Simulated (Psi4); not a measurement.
**doublet C3H7F+: levels of theory compared**

Wanted: a comparison of 3 runs (UB3LYP/cc-pVDZ, UM06-L/cc-pVDZ, UPBE0/cc-pVDZ) of doublet C3H7F+. 

The calculation is run with Psi4 1.11.

### 1 The molecule

C3H7F+ has 11 atoms, charge +1, and is taken as a doublet. As SMILES of the parent species, `CC(C)F`. The coordinates come from a PBE0-D4/def2-TZVP relaxation. That shape belongs to the parent species and isn't relaxed for this state.

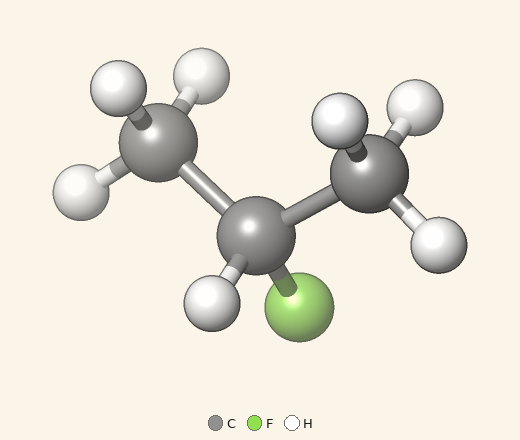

The structure, seen from a chosen angle (carbon grey, fluorine green, hydrogen white).

### 2 Energy and gradient at UB3LYP/cc-pVDZ (run 1)

The input, c3h7f.py:

```python
import psi4

psi4.set_memory(1600000000)
psi4.set_num_threads(1)
psi4.core.set_output_file('run.log', False)

geom = psi4.geometry("""
1 2
C
C 1 1.507872
C 2 1.507821 1 113.85887
F 2 1.395975 3 108.25902 1 120.43626
H 1 1.091138 2 110.58045 4 56.8664
H 1 1.092402 5 108.41938 2 -121.0406
H 1 1.092498 5 108.64619 6 -117.70059
H 2 1.096392 4 105.93567 1 118.06034
H 3 1.092496 2 110.3566 8 178.72969
H 3 1.091133 9 108.63987 2 121.39149
H 3 1.092465 10 108.42862 9 -117.69456
symmetry c1
no_reorient
no_com
""")

psi4.set_options({
    'basis': 'cc-pVDZ',
    'reference': 'uks',
    'puream': True,
    'e_convergence': 1e-09,
    'd_convergence': 1e-08,
    'scf_type': 'pk',
    'dft_radial_points': 99,
    'dft_spherical_points': 590,
    'maxiter': 200,
})

energy_value, wavefunction = psi4.gradient('b3lyp', return_wfn=True)
print('gradient / Eh bohr^-1')
print(energy_value.np.round(6))
print(f'energy = {wavefunction.energy():.10f} Eh')
```

On the command line:

```console
$ python c3h7f.py
```

run.log:

```text
[...]
  Running in c1 symmetry.
[...]
  Nuclear repulsion =  133.058594560611880
[...]
  Multiplicity = 2
[...]
  Nalpha       = 17
  Nbeta        = 16
[...]
    Number of basis functions: 91
[...]
   @UKS iter   1:  -217.64325618474498    1.85208e-01   8.71176e-03 DIIS/ADIIS
[...]
   @UKS iter  20:  -217.96659296736834   -9.08074e-11   7.85791e-09 DIIS
[...]
   @S^2 Observed:                7.528394612E-01
[...]
  @UKS Final Energy:  -217.96659296736834
   => Energetics <=
    Nuclear Repulsion Energy =            133.0585945606118798
    One-Electron Energy =                -552.3074140547146271
    Two-Electron Energy =                 224.7420768606572494
    DFT Exchange-Correlation Energy =     -23.4598503339228337
    Empirical Dispersion Energy =           0.0000000000000000
    VV10 Nonlocal Energy =                  0.0000000000000000
    Total Energy =                       -217.9665929673683422
[...]
  -Total Gradient:
     Atom            X                  Y                   Z
    ------   -----------------  -----------------  -----------------
       1       -0.029006158717    -0.024796975968     0.005497105647
       2        0.089706718234     0.044237623024     0.028276123332
       3       -0.029079294182    -0.005331031542    -0.024538646815
       4       -0.025793419241     0.001828009873     0.001247738825
       5        0.002736645076    -0.006013094399     0.010093181615
       6       -0.006760456885     0.000088908462    -0.001016956301
       7        0.015629079961     0.003180236907    -0.003849091262
       8       -0.029138055968    -0.016959743046    -0.010933160522
       9        0.015652355002    -0.002160354209     0.004408541980
      10        0.002761950612     0.006815446644    -0.009640300468
      11       -0.006708321599    -0.000882061887     0.000459975162
[...]
```

The script printed:

```text
gradient / Eh bohr^-1
[[-2.9006e-02 -2.4797e-02  5.4970e-03]
 [ 8.9707e-02  4.4238e-02  2.8276e-02]
 [-2.9079e-02 -5.3310e-03 -2.4539e-02]
 [-2.5793e-02  1.8280e-03  1.2480e-03]
 [ 2.7370e-03 -6.0130e-03  1.0093e-02]
 [-6.7600e-03  8.9000e-05 -1.0170e-03]
 [ 1.5629e-02  3.1800e-03 -3.8490e-03]
 [-2.9138e-02 -1.6960e-02 -1.0933e-02]
 [ 1.5652e-02 -2.1600e-03  4.4090e-03]
 [ 2.7620e-03  6.8150e-03 -9.6400e-03]
 [-6.7080e-03 -8.8200e-04  4.6000e-04]]
energy = -217.9665929674 Eh
```

Run time: 51 s. Hardware: 1 thread of Intel Xeon 6975P-C (Granite Rapids), shared host; peak memory 0.89 GiB.

### 3 The energy at UM06-L/cc-pVDZ (run 2)

The input, input.in:

```
memory 1.6 GB

molecule {
  1 2
  C     -0.234500     1.045100    -0.703000
  C     -0.479600    -0.306600    -0.081300
  C      0.626400    -0.766200     0.834700
  F     -0.614100    -1.242400    -1.108400
  H     -1.041900     1.303400    -1.390000
  H     -0.180600     1.814100     0.071000
  H      0.707700     1.043900    -1.256000
  H     -1.436600    -0.307200     0.453700
  H      1.578500    -0.788700     0.299400
  H      0.417300    -1.766700     1.216600
  H      0.722800    -0.085600     1.683800
  units angstrom
  symmetry c1
  no_reorient
  no_com
}

set basis cc-pVDZ
set reference uks
set puream true
set e_convergence 1e-09
set d_convergence 1e-08
set scf_type pk
set dft_radial_points 99
set dft_spherical_points 590
set maxiter 200

E, wfn = energy("m06-l", return_wfn=True)
oeprop(wfn, "DIPOLE", "MULLIKEN_CHARGES", "MAYER_INDICES")
```

On the command line:

```console
$ psi4 input.in input.out -n 1
```

input.out:

```text
[...]
  Running in c1 symmetry.
[...]
  Nuclear repulsion =  133.058599214639941
[...]
  Multiplicity = 2
[...]
  Nalpha       = 17
  Nbeta        = 16
[...]
    Number of basis functions: 91
[...]
   @UKS iter   1:  -217.55047690105457    2.05777e-01   9.33550e-03 DIIS/ADIIS
[...]
   @UKS iter  17:  -217.94597826736162   -1.19087e-11   9.04297e-09 DIIS
[...]
   @S^2 Observed:                7.523491993E-01
[...]
  @UKS Final Energy:  -217.94597826736162
   => Energetics <=
    Nuclear Repulsion Energy =            133.0585992146399406
    One-Electron Energy =                -552.3188209536859858
    Two-Electron Energy =                 230.3167399886247608
    DFT Exchange-Correlation Energy =     -29.0024965169403224
    Empirical Dispersion Energy =           0.0000000000000000
    VV10 Nonlocal Energy =                  0.0000000000000000
    Total Energy =                       -217.9459782673616246
[...]
 Multipole Moments:
 ------------------------------------------------------------------------------------
     Multipole            Electronic (a.u.)      Nuclear  (a.u.)        Total (a.u.)
 ------------------------------------------------------------------------------------
 L = 1.  Multiply by 2.5417464519 to convert [e a0] to [Debye]
 Dipole X            :          9.7643589           -9.9889033           -0.2245444
 Dipole Y            :         19.2113645          -19.1516184            0.0597461
 Dipole Z            :         16.4592117          -16.2416291            0.2175825
 Magnitude           :                                                    0.3183268
[...]
```

It took 75 s on 1 thread of Intel Xeon 6975P-C (Granite Rapids), shared host; peak memory 0.99 GiB.

### 4 Energy and gradient at UPBE0/cc-pVDZ (run 3)

The input, c3h7f.inp:

```
memory 1600 mb

molecule molecule1 {
  1 2
  C     -0.234500     1.045100    -0.703000
  C     -0.479600    -0.306600    -0.081300
  C      0.626400    -0.766200     0.834700
  F     -0.614100    -1.242400    -1.108400
  H     -1.041900     1.303400    -1.390000
  H     -0.180600     1.814100     0.071000
  H      0.707700     1.043900    -1.256000
  H     -1.436600    -0.307200     0.453700
  H      1.578500    -0.788700     0.299400
  H      0.417300    -1.766700     1.216600
  H      0.722800    -0.085600     1.683800
  symmetry c1
  no_reorient
  no_com
}

set basis cc-pVDZ
set reference uks
set puream true
set e_convergence 1e-09
set d_convergence 1e-08
set scf_type pk
set dft_radial_points 99
set dft_spherical_points 590
set maxiter 200

e_tot, wfn = gradient("pbe0", return_wfn=True)
oeprop(wfn, "QUADRUPOLE", "WIBERG_LOWDIN_INDICES", "LOWDIN_CHARGES", title="PBE0")
```

On the command line:

```console
$ psi4 -n 1 c3h7f.inp c3h7f.out
```

c3h7f.out:

```text
[...]
  Running in c1 symmetry.
[...]
  Nuclear repulsion =  133.058599214639941
[...]
  Multiplicity = 2
[...]
  Nalpha       = 17
  Nbeta        = 16
[...]
    Number of basis functions: 91
[...]
   @UKS iter   1:  -217.46620425676178    1.36130e-01   7.83563e-03 ADIIS/DIIS
[...]
   @UKS iter  21:  -217.72317891694263   -5.85487e-12   6.14370e-09 DIIS
[...]
   @S^2 Observed:                7.533345462E-01
[...]
  @UKS Final Energy:  -217.72317891694263
   => Energetics <=
    Nuclear Repulsion Energy =            133.0585992146399406
    One-Electron Energy =                -552.2776979428692812
    Two-Electron Energy =                 223.3171072008420595
    DFT Exchange-Correlation Energy =     -21.8211873895553303
    Empirical Dispersion Energy =           0.0000000000000000
    VV10 Nonlocal Energy =                  0.0000000000000000
    Total Energy =                       -217.7231789169426293
[...]
  -Total Gradient:
     Atom            X                  Y                   Z
    ------   -----------------  -----------------  -----------------
       1        0.035322595394    -0.012160836847    -0.010120518470
       2       -0.090309952593     0.014339898003     0.066820839425
       3        0.025597558732     0.008463664623    -0.027659641088
       4        0.009187114141    -0.019173270708    -0.027662196649
       5        0.002003825136    -0.007076343397     0.008692108798
       6        0.003148184775    -0.001493017718    -0.005352675193
       7       -0.008770804115     0.010594717492     0.008300253231
       8        0.030519634337    -0.001979202326    -0.019281268905
       9       -0.005057718646     0.002715055592     0.014993880794
      10       -0.005533956596     0.008805307237    -0.004758745312
      11        0.003884731020    -0.003041684897    -0.003973862940
[...]
```

Wall time 52 s (1 thread of Intel Xeon 6975P-C (Granite Rapids), shared host); peak memory 0.89 GiB.

### 5 All runs side by side

```csv
run,level,task,energy (Eh),HOMO energy (eV),LUMO energy (eV),⟨S²⟩,wall time
1,UB3LYP/cc-pVDZ,gradient,-217.966593,-16.01,-14.10,0.753,51 s
2,UM06-L/cc-pVDZ,energy,-217.945978,-14.97,-14.64,0.752,75 s
3,UPBE0/cc-pVDZ,gradient,-217.723179,-16.25,-13.90,0.753,52 s
```

### 6 Summary of results

| quantity | value |
| --- | --- |
| run 3: total energy | -217.72318 Eh |
| run 3: HOMO energy (highest over α and β) | -16.25 eV |
| run 3: LUMO energy (lowest over α and β) | -13.90 eV |
| run 3: ⟨S²⟩ | 0.753 |
| run 3: largest force on an atom | 5.824 eV/Å |

Totals of different functionals can't be ranked against each other. All runs together took 3 min, the longest 75 s.
